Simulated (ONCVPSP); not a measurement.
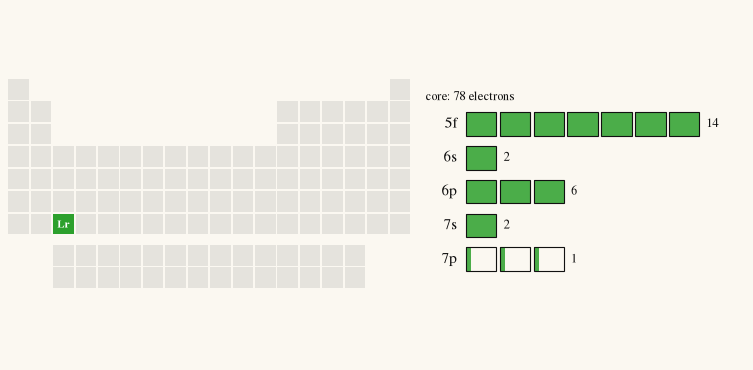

Fig. 1: Left, the place of lawrencium in the periodic table; right, the valence shells of the reference configuration: a box for each of the 2l + 1 orbitals, shaded by the share of the shell that is filled, with the electron count at the right.

Lr: pseudopotential generation (part 1 of 2)

- system: lawrencium (Lr, Z = 103), core [Xe] 4f14 5d10, reference valence 5f14 6s2 6p6 7s2 7p1, valence charge 25.
- method: ONCV potential, LDA (Perdew-Wang 92), scalar-relativistic, made with ONCVPSP 4.0.1

### Input
```
# ATOM AND REFERENCE CONFIGURATION
# atsym  z   nc   nv     iexc    psfile
  Lr 103.00   13    5  -001012      upf
#
#   n    l    f
    1    0    2.00
    2    0    2.00
    2    1    6.00
    3    0    2.00
    3    1    6.00
    3    2   10.00
    4    0    2.00
    4    1    6.00
    4    2   10.00
    4    3   14.00
    5    0    2.00
    5    1    6.00
    5    2   10.00
    5    3   14.00
    6    0    2.00
    6    1    6.00
    7    0    2.00
    7    1    1.00
#
# PSEUDOPOTENTIAL AND OPTIMIZATION
# lmax
    3
#
#   l,   rc,      ep,       ncon, nbas, qcut
    0    1.90    0.00    3    6    6.60
    1    1.95    0.00    4    7    6.40
    2    1.85    0.19    5    9    5.60
    3    1.20    0.00    4    8   16.70
#
# LOCAL POTENTIAL
# lloc, lpopt,  rc(5),   dvloc0
    4    5    0.80    3.00
#
# VANDERBILT-KLEINMAN-BYLANDER PROJECTORs
# l, nproj, debl
    0    3    2.00
    1    2    2.60
    2    2    2.60
    3    1    3.20
#
# MODEL CORE CHARGE
# icmod, fcfact, rcfact
    3    1.50    1.10
#
# LOG DERIVATIVE ANALYSIS
# epsh1, epsh2, depsh
   -4.00    5.00    0.02
#
# OUTPUT GRID
# rlmax, drl
    6.00    0.01
#
# TEST CONFIGURATIONS
# ncnf
    4
# nvcnf
#   n    l    f
    5
    5    3   14.00
    6    0    2.00
    6    1    6.00
    7    0    2.00
    7    1    0.00
#
    5
    5    3   14.00
    6    0    2.00
    6    1    6.00
    7    0    1.00
    7    1    0.00
#
    5
    5    3   14.00
    6    0    2.00
    6    1    6.00
    7    0    0.00
    7    1    0.00
#
    5
    5    3   14.00
    6    0    2.00
    6    1    6.00
    7    0    2.00
    7    1    0.50
#
```

Hardware: 1 CPU thread, shared host.

Command:
```bash
oncvpsp.x < Lr.dat > Lr.out
```

### Output (extracts)
```
ONCVPSP  (Optimized Norm-Conservinng Vanderbilt PSeudopotential)
scalar-relativistic version 4.0.1

#   n    l    f        energy (Ha)
    1    0    2.00    -5.6682509E+03
    2    0    2.00    -1.1091501E+03
    2    1    6.00    -8.7553739E+02
    3    0    2.00    -2.8973591E+02
    3    1    6.00    -2.2660520E+02
    3    2   10.00    -1.8189082E+02
    4    0    2.00    -7.8502376E+01
    4    1    6.00    -5.8025450E+01
    4    2   10.00    -4.0995586E+01
    4    3   14.00    -2.4095729E+01
    5    0    2.00    -1.8469342E+01
    5    1    6.00    -1.1826851E+01
    5    2   10.00    -5.9012329E+00
    5    3   14.00    -5.3188129E-01
    6    0    2.00    -2.7194674E+00
    6    1    6.00    -1.1987953E+00
    7    0    2.00    -2.5024592E-01
    7    1    1.00    -7.3131657E-02

Reference configufation results
  iterations    36
  all-electron total energy (Ha)   -3.75311470D+04

Begin loop to  construct optimized pseudo wave functions
and semi-local pseudopoentials for all angular momenta

   Wellstate for l =  0  n =  8
     eigenvalue =   1.7498
     asymptotic potential =   2.2498
     half-point radius =  3.1833

Calculating optimized projector #   1

 for l=   0

    Fraction of norm inside rc  0.959466
    Optimizing pswf for qcut=   6.60 a_B^-1,  ecut=  21.79 Ha
    Residual kinetic energy error=  4.91D-06 Ha

    Energy error per electron        Cutoff
         Ha          eV             Ha
         0.01000     0.27211       11.60
         0.00100     0.02721       15.35
         0.00010     0.00272       17.97
         0.00001     0.00027       20.54

Calculating optimized projector #   2

 for l=   0

    Fraction of norm inside rc  0.074947
    Optimizing pswf for qcut=   6.60 a_B^-1,  ecut=  21.79 Ha
    Residual kinetic energy error=  2.03D-06 Ha

    Energy error per electron        Cutoff
         Ha          eV             Ha
         0.01000     0.27211        9.50
         0.00100     0.02721       14.30
         0.00010     0.00272       17.60
         0.00001     0.00027       20.00

Calculating optimized projector #   3

 for l=   0

    Fraction of norm inside rc  0.154467
    Optimizing pswf for qcut=   6.60 a_B^-1,  ecut=  21.79 Ha
    Residual kinetic energy error=  2.85D-05 Ha

    Energy error per electron        Cutoff
         Ha          eV             Ha
         0.01000     0.27211       13.00
         0.00100     0.02721       17.28
         0.00010     0.00272       20.25
         0.00001     0.00027       26.32

Calculating optimized projector #   1

 for l=   1

    Fraction of norm inside rc  0.828354
    Optimizing pswf for qcut=   6.41 a_B^-1,  ecut=  20.52 Ha
    Residual kinetic energy error=  1.37D-05 Ha

    Energy error per electron        Cutoff
         Ha          eV             Ha
         0.01000     0.27211        9.12
         0.00100     0.02721       14.98
         0.00010     0.00272       18.07
         0.00001     0.00027       22.76

Calculating optimized projector #   2

 for l=   1

    Fraction of norm inside rc  0.027328
    Optimizing pswf for qcut=   6.41 a_B^-1,  ecut=  20.52 Ha
    Residual kinetic energy error=  3.37D-06 Ha

    Energy error per electron        Cutoff
         Ha          eV             Ha
         0.01000     0.27211        3.79
         0.00100     0.02721       10.32
         0.00010     0.00272       15.75
         0.00001     0.00027       19.12

WARNING wellstate: moderately localized bound state found for n= 6 l=  2
WARNING scattering state with energy  0.05000000
WARNING will be used for the first projector

   Wellstate for l =  2  n =  7
     eigenvalue =   0.0500
     asymptotic potential =   0.5500
     half-point radius = 21.3499

   Wellstate for l =  2  n =  8
     eigenvalue =   2.6500
     asymptotic potential =   3.1500
     half-point radius =  3.6911

Calculating optimized projector #   1

 for l=   2

    Fraction of norm inside rc  0.033162
    Optimizing pswf for qcut=   5.59 a_B^-1,  ecut=  15.62 Ha
    Residual kinetic energy error=  1.58D-05 Ha

    Energy error per electron        Cutoff
         Ha          eV             Ha
         0.01000     0.27211        3.45
         0.00100     0.02721        5.67
         0.00010     0.00272        7.91
         0.00001     0.00027       17.41

Calculating optimized projector #   2

 for l=   2

    Fraction of norm inside rc  0.111613
    Optimizing pswf for qcut=   5.59 a_B^-1,  ecut=  15.62 Ha
    Residual kinetic energy error=  6.48D-04 Ha

    Energy error per electron        Cutoff
         Ha          eV             Ha
         0.01000     0.27211        7.20
         0.00100     0.02721       12.72
         0.00010     0.00272       91.20
         0.00001     0.00027      109.72

Calculating optimized projector #   1

 for l=   3

    Fraction of norm inside rc  0.746640
    Optimizing pswf for qcut=  16.71 a_B^-1,  ecut= 139.55 Ha
    Residual kinetic energy error=  2.56D-08 Ha

    Energy error per electron        Cutoff
         Ha          eV             Ha
         0.01000     0.27211       77.84
         0.00100     0.02721       93.27
         0.00010     0.00272      106.21
         0.00001     0.00027      116.79

Construct Vanderbilt / Kleinmman-Bylander projectors

B matrix Hermiticity error, ll=   0
   1   2    3.6987E-04
   1   3   -8.6227E-04
   2   3    1.4190E-04

  Orthonormal projector coefficients  3.1074E+01  4.1657E+00  5.8253E-01

B matrix Hermiticity error, ll=   1
   1   2    7.9877E-05

  Orthonormal projector coefficients  1.8097E+01  1.2127E+00

B matrix Hermiticity error, ll=   2
   1   2    8.1507E-05

  Orthonormal projector coefficients  1.1879E+01  1.0505E+00

Model core correction analysis
  based on d2Exc/dn_idn_j

d2excae - all-electron derivatives

   -1.570402D-02   -1.397234D-02   -9.962342D-03   -1.763043D-03
   -5.375490D-04
   -1.397226D-02   -1.967486D-02   -1.586347D-02   -1.726091D-03
   -6.417515D-04
   -9.962236D-03   -1.586341D-02   -1.852188D-02   -4.743622D-03
   -1.082285D-03
   -1.762903D-03   -1.726044D-03   -4.743114D-03   -2.287299D-02
   -1.450243D-02
   -5.375324D-04   -6.417573D-04   -1.082249D-03   -1.449817D-02
   -2.305817D-02

d2excps - pseudofunction derivatives with no core correction

   -2.744362D-02   -2.197065D-02   -1.363339D-02   -2.420852D-03
   -7.484530D-04
   -2.197069D-02   -2.240471D-02   -1.705715D-02   -2.025197D-03
   -7.133166D-04
   -1.363334D-02   -1.705710D-02   -1.931961D-02   -4.860907D-03
   -1.125621D-03
   -2.420729D-03   -2.025171D-03   -4.860400D-03   -2.290452D-02
   -1.450886D-02
   -7.484412D-04   -7.133237D-04   -1.125585D-03   -1.450460D-02
   -2.306030D-02

rms 2nd derivative error    3.491897E-03

rmatch, rhocmatch    0.8190   31.2662

Teter function model core charge with specified parameters

d2excps - pseudofunction derivatives with core correction

   -2.507124D-02   -2.050644D-02   -1.323840D-02   -2.280699D-03
   -7.233585D-04
   -2.050645D-02   -2.100212D-02   -1.677578D-02   -1.893154D-03
   -6.956577D-04
   -1.323833D-02   -1.677571D-02   -1.922198D-02   -4.836379D-03
   -1.119734D-03
   -2.280569D-03   -1.893107D-03   -4.835872D-03   -2.289185D-02
   -1.450729D-02
   -7.233454D-04   -6.956640D-04   -1.119698D-03   -1.450303D-02
   -2.305994D-02

rms 2nd derivative error    2.822790E-03

Pseudoatom total energy -227.997730

Diagnostic tests using Vanderbilt-Kleinman-Bylander pseudopotentials
  1 or more projectors used as specified by nproj input data

   l    rcore       rmatch      e in        delta e   norm test  slope test

   0   1.9036420   1.9614407  -2.7194674   0.0000046   1.0002482   1.0002374
   0   1.9036420   1.9614407  -0.2502459   0.0000053   1.0000519   1.0000291
   0   1.9036420   1.9614407   1.7497541   0.0000661   1.0003118   1.0003118

   1   1.9614407   2.0209942  -1.1987953  -0.0000019   1.0001402   1.0001497
   1   1.9614407   2.0209942  -0.0731317   0.0000015   1.0000468   1.0000403

run_diag: lschvkbbe ERROR   1   3   2  60  4.99999972E-02 -5.00000250E-03
   2   1.8586317   1.9150638   0.0500000  -0.0550000   0.0886700   0.1912360
   2   1.8586317   1.9150638   2.6500000   0.0000113   1.0003182   1.0003182

   3   1.2009938   1.2374585  -0.5318813   0.0000095   1.0000050   1.0000032

 Testing for bound ghosts
   n   l    E NL Schr. Eq   E Basis Diag.   E Cutoff

       0                      -19.795556     52.67  WARNING - GHOST(-)
   1   0       -2.719463       -2.719440     52.67
   2   0       -0.250241       -0.221868     52.67

       1                      -10.415048     58.04  WARNING - GHOST(-)
   2   1       -1.198797       -1.198772     58.04
   3   1       -0.073130        0.036791     58.04

   3   2       -0.119504       -0.106066    127.97

   4   3       -0.531872       -0.529595    205.51

 Testing for highly-localized positive-energy ghosts
       l    <radius>/rc     E Basis Diag.   E Cutoff

       0        0.763758       11.921179     52.67  WARNING - GHOST(+)

Test configuration 0

   n   l     f        eae           eps        diff
   1   0  2.0000-5668.25087794
   2   0  2.0000-1109.15009337
   2   1  6.0000 -875.53738980
   3   0  2.0000 -289.73591431
   3   1  6.0000 -226.60520281
   3   2 10.0000 -181.89082078
   4   0  2.0000  -78.50237565
   4   1  6.0000  -58.02544982
   4   2 10.0000  -40.99558582
   4   3 14.0000  -24.09572936
   5   0  2.0000  -18.46934217
   5   1  6.0000  -11.82685136
   5   2 10.0000   -5.90123289
   5   3 14.0000   -0.53188129   -0.53187183    9.46D-06
   6   0  2.0000   -2.71946738   -2.71946283    4.55D-06
   6   1  6.0000   -1.19879533   -1.19879724   -1.91D-06
   7   0  2.0000   -0.25024592   -0.25024058    5.34D-06
   7   1  1.0000   -0.07313166   -0.07313013    1.53D-06

    Total energies and differences
      AE_ref= -3.75311470D+04  AE_tst= -3.75311470D+04  dif=  0.00D+00
      PS_ref= -2.27997730D+02  PS_tst= -2.27997730D+02  dif=  8.53D-14
      PSP excitation error= -8.53D-14

Test configuration 1

   n   l     f        eae           eps        diff
   1   0  2.0000-5668.45178487
   2   0  2.0000-1109.35071197
   2   1  6.0000 -875.73802998
   3   0  2.0000 -289.93625062
   3   1  6.0000 -226.80553615
   3   2 10.0000 -182.09115767
   4   0  2.0000  -78.70266935
   4   1  6.0000  -58.22574259
   4   2 10.0000  -41.19587366
   4   3 14.0000  -24.29599700
   5   0  2.0000  -18.66958099
   5   1  6.0000  -12.02710870
   5   2 10.0000   -6.10152189
   5   3 14.0000   -0.73205619   -0.73201140    4.48D-05
   6   0  2.0000   -2.91967281   -2.91966101    1.18D-05
   6   1  6.0000   -1.39858243   -1.39865092   -6.85D-05
   7   0  2.0000   -0.43268774   -0.43267764    1.01D-05

    Total energies and differences
      AE_ref= -3.75311470D+04  AE_tst= -3.75310007D+04  dif=  1.46D-01
      PS_ref= -2.27997730D+02  PS_tst= -2.27851329D+02  dif=  1.46D-01
      PSP excitation error= -9.58D-05

Test configuration 2

   n   l     f        eae           eps        diff
   1   0  2.0000-5668.76902056
   2   0  2.0000-1109.66664551
   2   1  6.0000 -876.05394392
   3   0  2.0000 -290.25113151
   3   1  6.0000 -227.12039521
   3   2 10.0000 -182.40604168
   4   0  2.0000  -79.01761187
   4   1  6.0000  -58.54069542
   4   2 10.0000  -41.51081071
   4   3 14.0000  -24.61083070
   5   0  2.0000  -18.98440882
   5   1  6.0000  -12.34205419
   5   2 10.0000   -6.41665268
   5   3 14.0000   -1.04664889   -1.04691477   -2.66D-04
   6   0  2.0000   -3.23509708   -3.23504421    5.29D-05
   6   1  6.0000   -1.71042821   -1.71035861    6.96D-05
   7   0  1.0000   -0.68551996   -0.68550211    1.78D-05

    Total energies and differences
      AE_ref= -3.75311470D+04  AE_tst= -3.75304433D+04  dif=  7.04D-01
      PS_ref= -2.27997730D+02  PS_tst= -2.27293637D+02  dif=  7.04D-01
      PSP excitation error= -4.24D-04

Test configuration 3

psatom: WARNING lschvkbb convergence error n,l,iter=   3   1   5
ea(ii),et,emin,emax -8.631660E-02 -9.494826E-02 -9.494826E-02 -9.494826E-02
run_config: WARNING for fully non-local PS atom, stg. 1
 WARNING no output for configuration 4

Test configuration 4

   n   l     f        eae           eps        diff
   1   0  2.0000-5668.34473369
   2   0  2.0000-1109.24385239
   2   1  6.0000 -875.63115723
   3   0  2.0000 -289.82957628
   3   1  6.0000 -226.69886389
   3   2 10.0000 -181.98448297
   4   0  2.0000  -78.59602183
   4   1  6.0000  -58.11909572
   4   2 10.0000  -41.08923006
   4   3 14.0000  -24.18936680
   5   0  2.0000  -18.56297035
   5   1  6.0000  -11.92048615
   5   2 10.0000   -5.99487889
   5   3 14.0000   -0.62549068   -0.62546445    2.62D-05
   6   0  2.0000   -2.81308284   -2.81307485    7.98D-06
   6   1  6.0000   -1.29228568   -1.29231351   -2.78D-05
   7   0  2.0000   -0.33706799   -0.33706045    7.54D-06
   7   1  0.5000   -0.14545212   -0.14545139    7.31D-07

    Total energies and differences
      AE_ref= -3.75311470D+04  AE_tst= -3.75310927D+04  dif=  5.43D-02
      PS_ref= -2.27997730D+02  PS_tst= -2.27943416D+02  dif=  5.43D-02
      PSP excitation error= -3.25D-05
```

(Continued in part 2.) Outcome of the run: generated, with a ghost state.

Run time: the ONCVPSP run behind this took 6.6 s (wall time) on one thread (processor not recorded).
